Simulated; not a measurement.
## Run report: AlNH3 (charge −1), single-point calculation

System: AlNH3, charge −1.
Method: wB97M-V/def2-TZVPP, RKS.

The geometry was optimised with wB97X-V/def2-SVP.

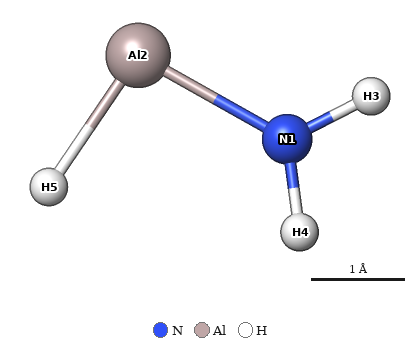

The structure (ball-and-stick view, seen on its broad side; atoms are numbered from 1 in the order of the input). Sticks mark near contacts. Bond lengths as drawn: Al–H 1.72 Å, Al–N 1.86 Å and H–N 1.02 Å.

## Input
```yaml
crystal:
  periodic: [false, false, false]
  atoms:
    - {symbol: N, position_ang: [-0.103467, -0.610444, 0.162473]}
    - {symbol: Al, position_ang: [1.036414, 0.854384, 0.224538]}
    - {symbol: H, position_ang: [0.095906, -1.496010, 0.622596]}
    - {symbol: H, position_ang: [-1.000799, -0.674850, -0.314607]}
    - {symbol: H, position_ang: [0.021946, 1.853320, -0.736400]}
basis:
  gaussian: {orbitals: def2-TZVPP}
total_charge: -1
hamiltonian: {xc: {name: wB97M-V}}
```

Run as:
```bash
dft run run.yaml --threads 1 --pin off --max-ram 3480MiB --events-out events.jsonl --progress --plain --runs-dir runs
```

## The program's output
```
Functional definition: wB97M-V
  name "wB97M-V"
  parameter omega = 0.3/bohr
  parameter cx = 0.15
  parameter cx01 = 1.007
  parameter cx10 = 0.259
  parameter css00 = 0.443
  parameter css04 = -1.437
  parameter css10 = -4.535
  parameter css20 = -3.390
  parameter css43 = 4.278
  parameter cos00 = 1.000
  parameter cos10 = 1.358
  parameter cos20 = 2.924
  parameter cos21 = -8.812
  parameter cos60 = -1.390
  parameter cos61 = 9.142
  parameter b = 6.0
  parameter c = 0.01
  gx(w, u) = 1 - cx + cx01*u + cx10*w
  gss(w, u) = css00 + css04*u^4 + css10*w + css20*w^2 + css43*w^4*u^3
  gos(w, u) = cos00 + cos10*w + (cos20 + cos21*u)*w^2 + (cos60 + cos61*u)*w^6
  exchange = spin_sum(e_x_unif_sr(omega)*gx(b97_w, b97_u_x)) + cx*exact_x_sr(omega) + exact_x_lr(omega)
  correlation = spin_sum(e_c_pw_mod_same_spin*gss(b97_w, b97_u_same))
      + integral(e_c_pw_mod_opposite_spin*gos(b97_w_opposite, b97_u_opposite)) + vv10(b, c)
604 factors; their error is unknown
156 factors; integrals over basis functions are off by at most 3.3e-5 eV
mean field evaluation 1: about -8134.8956 eV, gradient 1.5e1 eV
mean field evaluation 2: about -8135.4586 eV, gradient 9.5e0 eV
mean field evaluation 4: about -8135.6391 eV, gradient 5.8e-1 eV
mean field evaluation 8: about -8135.6485 eV, gradient 1.9e-1 eV
mean field evaluation 16: about -8135.6485 eV, gradient 2.0e-5 eV
mean field -8135.64851622 eV, -298.9795684304 hartree, gradient 2.0e-5 eV, S^2 0.000000; 0 other end points of the search recorded, 0 dependent functions left out
reference -8135.64855581 eV, -298.9795698854 hartree; 12, 12 occupied and 103, 103 virtual orbitals, 604 factors
Total energy: -8135.64855581 eV, -298.9795698854 hartree
```

## Key numbers

```csv
quantity,value
outcome,converged
total energy,−298.979570 hartree
basis functions,115
SCF solution under orbital rotations,stable
hardware,"1 thread of Arm Neoverse V2, 112 GiB of memory available, shared host"
wall time,6 s
peak memory,0.19 GiB
```
